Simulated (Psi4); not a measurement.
AlO: single-point calculation

- system: AlO (oxoaluminum), multiplicity 2, SMILES [O]=[Al]
- method: MP2/def2-TZVPP, UHF (Psi4 1.11)

The run did not end well. The geometry was optimised with PBE/def2-SVP.

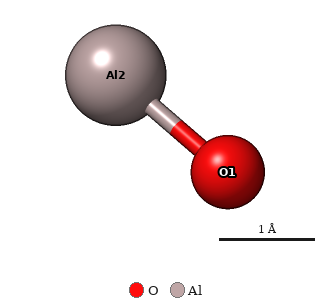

The structure as given in the input (ball-and-stick view, seen at an oblique angle; atoms are numbered from 1 in the order of the input). Sticks mark near contacts. Bond lengths as drawn: Al–O 1.65 Å.

**The input (calc.in)**
```
memory 1600 MB

molecule molecule1 {
  0 2
  O
  Al 1 1.646085
  units angstrom
}

set globals {
  basis                   def2-TZVPP
  reference               uhf
  num_frozen_docc         6
  soscf                   true
  soscf_start_convergence 0.001
  maxiter                 100
}

energy('mp2')
```

Run on 1 thread of Intel Xeon @ 2.50GHz (Skylake/Cascade Lake), 12 GiB of memory available, shared host.

Launched with:
```bash
psi4 calc.in calc.out -n 1
```

**What the program printed**
```
Psi4 1.11 release

    SCF Algorithm Type (re)set to DF.

   => Loading Basis Set <=

    Name: DEF2-TZVPP
    Role: ORBITAL
    Keyword: BASIS

         ---------------------------------------------------------
                                   SCF
                              UHF Reference
                        1 Threads,   1525 MiB Core
         ---------------------------------------------------------

  ==> Geometry <==

    Molecular point group: c2v
    Full point group: C_inf_v

    Geometry (in Angstrom), charge = 0, multiplicity = 2:

       Center              X                  Y                   Z               Mass
    ------------   -----------------  -----------------  -----------------  -----------------
         O            0.000000000000     0.000000000000    -1.033447448457    15.994914619570
         AL           0.000000000000     0.000000000000     0.612637551543    26.981538530000

  Running in c2v symmetry.

  Rotational constants: A = ************  B =      0.61955  C =      0.61955 [cm^-1]
  Rotational constants: A = ************  B =  18573.53713  C =  18573.53713 [MHz]
  Nuclear repulsion =   33.433528590370479

  Charge       = 0
  Multiplicity = 2
  Electrons    = 21
  Nalpha       = 11
  Nbeta        = 10

  ==> Algorithm <==

  SCF Algorithm Type is DF.
  DIIS enabled.
  MOM disabled.
  Fractional occupation disabled.
  Guess Type is SAD.
  Energy threshold   = 1.00e-08
  Density threshold  = 1.00e-08
  Integral threshold = 1.00e-12

  ==> Primary Basis <==

  Basis Set: DEF2-TZVPP
    Blend: DEF2-TZVPP
    Number of shells: 25
    Number of basis functions: 73
    Number of Cartesian functions: 84
    Spherical Harmonics?: true
    Max angular momentum: 3

   => Loading Basis Set <=

    Name: (DEF2-TZVPP AUX)
    Role: JKFIT
    Keyword: DF_BASIS_SCF

  ==> Integral Setup <==

  DFHelper Memory: AOs need 0.010 GiB; user supplied 1.118 GiB.
  SCF_SUBTYPE=INCORE selected. In-core MEM_DF algorithm will be used.
  Using in-core AOs.

  ==> MemDFJK: Density-Fitted J/K Matrices <==

    J tasked:                   Yes
    K tasked:                   Yes
    wK tasked:                   No
    Memory [MiB]:              1144
    Algorithm:                 Core
    Schwarz Cutoff:           1E-12
    Mask sparsity (%):       0.2252
    Fitting Condition:        1E-10

   => Auxiliary Basis Set <=

  Basis Set: (DEF2-TZVPP AUX)
    Blend: DEF2-UNIVERSAL-JKFIT
    Number of shells: 63
    Number of basis functions: 205
    Number of Cartesian functions: 248
    Spherical Harmonics?: true
    Max angular momentum: 4

  Minimum eigenvalue in the overlap matrix is 5.7802235205E-03.
  Reciprocal condition number of the overlap matrix is 1.3979516400E-03.
    Using symmetric orthogonalization.

  ==> Pre-Iterations <==

  SCF Guess: Superposition of Atomic Densities via on-the-fly atomic UHF (no occupation information).

   -------------------------
    Irrep   Nso     Nmo
   -------------------------
     A1        32      32
     A2         7       7
     B1        17      17
     B2        17      17
   -------------------------
    Total      73      73
   -------------------------

  ==> Iterations <==

                           Total Energy        Delta E     RMS |[F,P]|

   @DF-UHF iter SAD:  -315.73001301154153   -3.15730e+02   0.00000e+00
   @DF-UHF iter   1:  -316.48956842333598   -7.59555e-01   1.86887e-02 DIIS/ADIIS
   @DF-UHF iter   2:  -315.97589366996021    5.13675e-01   3.19051e-02 DIIS/ADIIS
   @DF-UHF iter   3:  -316.75898886584378   -7.83095e-01   1.63317e-03 DIIS/ADIIS
   @DF-UHF iter   4:  -316.76290693373664   -3.91807e-03   7.94785e-04 DIIS/ADIIS
   @DF-UHF iter   5:  -316.76443158664563   -1.52465e-03   4.10860e-04 SOSCF, nmicro=5
   @DF-UHF iter   6:  -315.14479503030469    1.61964e+00   3.45476e-02 SOSCF, nmicro=5
   @DF-UHF iter   7:  -313.81985565682726    1.32494e+00   5.62151e-02 DIIS/ADIIS
   @DF-UHF iter   8:  -316.76431341901900   -2.94446e+00   4.48385e-04 DIIS/ADIIS
   @DF-UHF iter   9:  -316.76518585787915   -8.72439e-04   3.09083e-04 SOSCF, nmicro=5
   @DF-UHF iter  10:  -315.29684018983346    1.46835e+00   3.15364e-02 SOSCF, nmicro=5
   @DF-UHF iter  11:  -314.15575780715136    1.14108e+00   5.21057e-02 DIIS/ADIIS
   @DF-UHF iter  12:  -316.76493158568218   -2.60917e+00   3.30572e-04 DIIS/ADIIS
   @DF-UHF iter  13:  -316.76597049819839   -1.03891e-03   3.17016e-04 SOSCF, nmicro=5
Did not take a SOSCF step, using normal convergence methods
   @DF-UHF iter  14:  -316.06082543552753    7.05145e-01   2.39240e-02 DIIS/ADIIS
   @DF-UHF iter  15:  -316.76571970485844   -7.04894e-01   3.71983e-04 DIIS/ADIIS
   @DF-UHF iter  16:  -316.76649737164234   -7.77667e-04   4.43054e-04 SOSCF, nmicro=5
Did not take a SOSCF step, using normal convergence methods
   @DF-UHF iter  17:  -315.58071467339181    1.18578e+00   3.15340e-02 DIIS/ADIIS
   @DF-UHF iter  18:  -316.76617093194272   -1.18546e+00   3.68002e-04 DIIS/ADIIS
   @DF-UHF iter  19:  -316.76775877315453   -1.58784e-03   4.78261e-04 SOSCF, nmicro=5
   @DF-UHF iter  20:  -315.95420985360437    8.13549e-01   2.75687e-02 SOSCF, nmicro=5
   @DF-UHF iter  21:  -315.14476979513586    8.09440e-01   3.42474e-02 DIIS/ADIIS
   @DF-UHF iter  22:  -316.76661975570698   -1.62185e+00   3.36921e-04 DIIS/ADIIS
   @DF-UHF iter  23:  -316.76840900766081   -1.78925e-03   4.56788e-04 SOSCF, nmicro=5
Did not take a SOSCF step, using normal convergence methods
   @DF-UHF iter  24:  -315.55155056822480    1.21686e+00   3.46493e-02 DIIS/ADIIS
   @DF-UHF iter  25:  -316.76745984152086   -1.21591e+00   3.70272e-04 DIIS/ADIIS
   @DF-UHF iter  26:  -316.76898132200813   -1.52148e-03   4.56927e-04 SOSCF, nmicro=5
Did not take a SOSCF step, using normal convergence methods
   @DF-UHF iter  27:  -315.52984226257502    1.23914e+00   3.54580e-02 DIIS/ADIIS
   @DF-UHF iter  28:  -316.76820582811411   -1.23836e+00   3.73731e-04 DIIS/ADIIS
   @DF-UHF iter  29:  -316.76944167201191   -1.23584e-03   4.77141e-04 SOSCF, nmicro=5
Did not take a SOSCF step, using normal convergence methods
   @DF-UHF iter  30:  -315.46797896119472    1.30146e+00   3.66764e-02 DIIS/ADIIS
   @DF-UHF iter  31:  -316.76856780453789   -1.30059e+00   3.34388e-04 DIIS/ADIIS
   @DF-UHF iter  32:  -316.77028741257482   -1.71961e-03   4.62881e-04 SOSCF, nmicro=5
Did not take a SOSCF step, using normal convergence methods
   @DF-UHF iter  33:  -315.36143451176207    1.40885e+00   3.84621e-02 DIIS/ADIIS
   @DF-UHF iter  34:  -316.76941411245798   -1.40798e+00   3.41125e-04 DIIS/ADIIS
   @DF-UHF iter  35:  -316.77036847909238   -9.54367e-04   4.08418e-04 SOSCF, nmicro=5
Did not take a SOSCF step, using normal convergence methods
   @DF-UHF iter  36:  -315.35813015244611    1.41224e+00   3.85156e-02 DIIS/ADIIS
   @DF-UHF iter  37:  -316.76963130976429   -1.41150e+00   3.46321e-04 DIIS/ADIIS
   @DF-UHF iter  38:  -316.76816662993986    1.46468e-03   4.12453e-04 SOSCF, nmicro=5
Did not take a SOSCF step, using normal convergence methods
   @DF-UHF iter  39:  -315.43841812388689    1.32975e+00   3.60265e-02 DIIS/ADIIS
   @DF-UHF iter  40:  -316.76889266441060   -1.33047e+00   3.46942e-04 DIIS/ADIIS
   @DF-UHF iter  41:  -316.76735413671713    1.53853e-03   4.45897e-04 SOSCF, nmicro=5
Did not take a SOSCF step, using normal convergence methods
   @DF-UHF iter  42:  -311.55191811101423    5.21544e+00   7.60349e-02 DIIS/ADIIS
   @DF-UHF iter  43:  -316.76911458535119   -5.21720e+00   3.21196e-04 DIIS/ADIIS
   @DF-UHF iter  44:  -316.76807953220680    1.03505e-03   4.48763e-04 SOSCF, nmicro=5
Did not take a SOSCF step, using normal convergence methods
   @DF-UHF iter  45:  -314.64367981689719    2.12440e+00   4.34048e-02 DIIS/ADIIS
   @DF-UHF iter  46:  -316.76605847957603   -2.12238e+00   4.66279e-04 DIIS/ADIIS
   @DF-UHF iter  47:  -316.76205032671027    4.00815e-03   1.14029e-03 SOSCF, nmicro=5
   @DF-UHF iter  48:  -316.76862919023068   -6.57886e-03   6.54399e-04 DIIS/ADIIS
   @DF-UHF iter  49:  -316.76190367513414    6.72552e-03   1.15612e-03 SOSCF, nmicro=5
   @DF-UHF iter  50:  -316.76841285195661   -6.50918e-03   6.38559e-04 DIIS/ADIIS
   @DF-UHF iter  51:  -316.76190221901993    6.51063e-03   1.15607e-03 SOSCF, nmicro=5
   @DF-UHF iter  52:  -316.76840981462203   -6.50760e-03   6.38611e-04 DIIS/ADIIS
   @DF-UHF iter  53:  -316.75838780893764    1.00220e-02   1.68211e-03 SOSCF, nmicro=5
   @DF-UHF iter  54:  -316.76514780662063   -6.76000e-03   4.69057e-04 DIIS/ADIIS
   @DF-UHF iter  55:  -316.74973542504813    1.54124e-02   2.82264e-03 SOSCF, nmicro=5
   @DF-UHF iter  56:  -316.76115679036690   -1.14214e-02   4.14761e-04 DIIS/ADIIS
   @DF-UHF iter  57:  -316.75591852391392    5.23827e-03   1.68399e-03 SOSCF, nmicro=5
   @DF-UHF iter  58:  -316.76244116370367   -6.52264e-03   5.00606e-04 DIIS/ADIIS
   @DF-UHF iter  59:  -316.76107605099412    1.36511e-03   7.23549e-04 SOSCF, nmicro=5
   @DF-UHF iter  60:  -316.76748522223431   -6.40917e-03   1.19836e-03 SOSCF, nmicro=5
   @DF-UHF iter  61:  -316.74326646095176    2.42188e-02   4.45765e-03 DIIS/ADIIS
   @DF-UHF iter  62:  -316.76344105934783   -2.01746e-02   6.00473e-04 DIIS/ADIIS
   @DF-UHF iter  63:  -316.76387261124984   -4.31552e-04   7.00253e-04 SOSCF, nmicro=5
   @DF-UHF iter  64:  -316.77178287130170   -7.91026e-03   1.57515e-03 SOSCF, nmicro=5
   @DF-UHF iter  65:  -316.77867466297459   -6.89179e-03   8.85599e-04 DIIS/ADIIS
   @DF-UHF iter  66:  -316.76361931851011    1.50553e-02   8.62853e-04 SOSCF, nmicro=5
   @DF-UHF iter  67:  -316.77161734987516   -7.99803e-03   1.05494e-03 SOSCF, nmicro=5
   @DF-UHF iter  68:  -316.75593757395853    1.56798e-02   3.30194e-03 DIIS/ADIIS
   @DF-UHF iter  69:  -316.76267428490075   -6.73671e-03   3.38605e-04 DIIS/ADIIS
   @DF-UHF iter  70:  -316.76425658177402   -1.58230e-03   3.34369e-04 SOSCF, nmicro=5
   @DF-UHF iter  71:  -316.73581299622015    2.84436e-02   4.70291e-03 SOSCF, nmicro=5
   @DF-UHF iter  72:  -316.77841952896210   -4.26065e-02   4.32623e-04 DIIS/ADIIS
   @DF-UHF iter  73:  -316.76607539573968    1.23441e-02   5.32186e-04 SOSCF, nmicro=5
   @DF-UHF iter  74:  -316.50442954216157    2.61646e-01   1.38400e-02 SOSCF, nmicro=5
   @DF-UHF iter  75:  -316.64081274463905   -1.36383e-01   8.88200e-03 DIIS/ADIIS
   @DF-UHF iter  76:  -316.76623758720160   -1.25425e-01   6.85204e-04 DIIS/ADIIS
   @DF-UHF iter  77:  -316.76833141488027   -2.09383e-03   5.36158e-04 SOSCF, nmicro=5
   @DF-UHF iter  78:  -316.71390755403803    5.44239e-02   4.98197e-03 SOSCF, nmicro=5
   @DF-UHF iter  79:  -316.75504752459835   -4.11400e-02   1.34178e-03 DIIS/ADIIS
   @DF-UHF iter  80:  -316.76807686014428   -1.30293e-02   6.23150e-04 DIIS/ADIIS
   @DF-UHF iter  81:  -316.76510090403372    2.97596e-03   4.53775e-04 SOSCF, nmicro=5
Did not take a SOSCF step, using normal convergence methods
   @DF-UHF iter  82:  -302.60508383912378    1.41600e+01   2.11079e-01 ADIIS
   @DF-UHF iter  83:  -316.75663955262837   -1.41516e+01   1.49980e-03 DIIS/ADIIS
   @DF-UHF iter  84:  -316.76737725127123   -1.07377e-02   9.46813e-04 DIIS/ADIIS
   @DF-UHF iter  85:  -316.76290210300590    4.47515e-03   1.41100e-03 SOSCF, nmicro=5
   @DF-UHF iter  86:  -316.74069945788375    2.22026e-02   3.06131e-03 DIIS/ADIIS
   @DF-UHF iter  87:  -316.76806786830650   -2.73684e-02   7.67683e-04 DIIS/ADIIS
   @DF-UHF iter  88:  -316.76649690149554    1.57097e-03   9.81240e-04 SOSCF, nmicro=5
   @DF-UHF iter  89:  -316.74497801819717    2.15189e-02   2.86838e-03 SOSCF, nmicro=5
   @DF-UHF iter  90:  -316.75863537867838   -1.36574e-02   6.16823e-04 DIIS/ADIIS
   @DF-UHF iter  91:  -316.76311847934664   -4.48310e-03   5.13027e-04 SOSCF, nmicro=5
   @DF-UHF iter  92:  -316.77045885735856   -7.34038e-03   1.67636e-03 SOSCF, nmicro=5
   @DF-UHF iter  93:  -316.77848037398445   -8.02152e-03   9.79709e-04 DIIS/ADIIS
   @DF-UHF iter  94:  -316.76502698281314    1.34534e-02   3.09144e-04 SOSCF, nmicro=5
   @DF-UHF iter  95:  -315.94376251286440    8.21264e-01   1.64469e-02 SOSCF, nmicro=5
   @DF-UHF iter  96:  -316.39860649363641   -4.54844e-01   9.90214e-03 DIIS/ADIIS
   @DF-UHF iter  97:  -316.77067315062891   -3.72067e-01   3.63640e-04 DIIS/ADIIS
   @DF-UHF iter  98:  -316.76574200664203    4.93114e-03   3.93817e-04 SOSCF, nmicro=5
Did not take a SOSCF step, using normal convergence methods
   @DF-UHF iter  99:  -316.27047550606790    4.95267e-01   1.98646e-02 DIIS/ADIIS
   @DF-UHF iter 100:  -316.77233608646088   -5.01861e-01   4.65124e-04 DIIS/ADIIS

PsiException: Could not converge SCF iterations in 100 iterations.

  Failed to converge.

psi4.driver.p4util.exceptions.SCFConvergenceError: Could not converge SCF iterations in 100 iterations.

Printing out the relevant lines from the Psithon --> Python processed input file:
    core.set_global_option("REFERENCE", "uhf")
    core.set_global_option("NUM_FROZEN_DOCC", 6)
    core.set_global_option("SOSCF", "true")
    core.set_global_option("SOSCF_START_CONVERGENCE", 0.001)
    core.set_global_option("MAXITER", 100)
--> energy('mp2')

!-------------------------------------------------------!
!                                                       !
!  Could not converge SCF iterations in 100 iterations. !
!                                                       !
!-------------------------------------------------------!

    Psi4 run time: 0:00:06.40
```

**Outcome**

| quantity | value |
| --- | --- |
| outcome | not converged |
| wall time | 8.1 s |
| peak memory | 0.2 GiB |

**Diagnosis**

The run did not converge: “Could not converge SCF iterations in 100 iterations.” Its last values aren't those of a finished run.
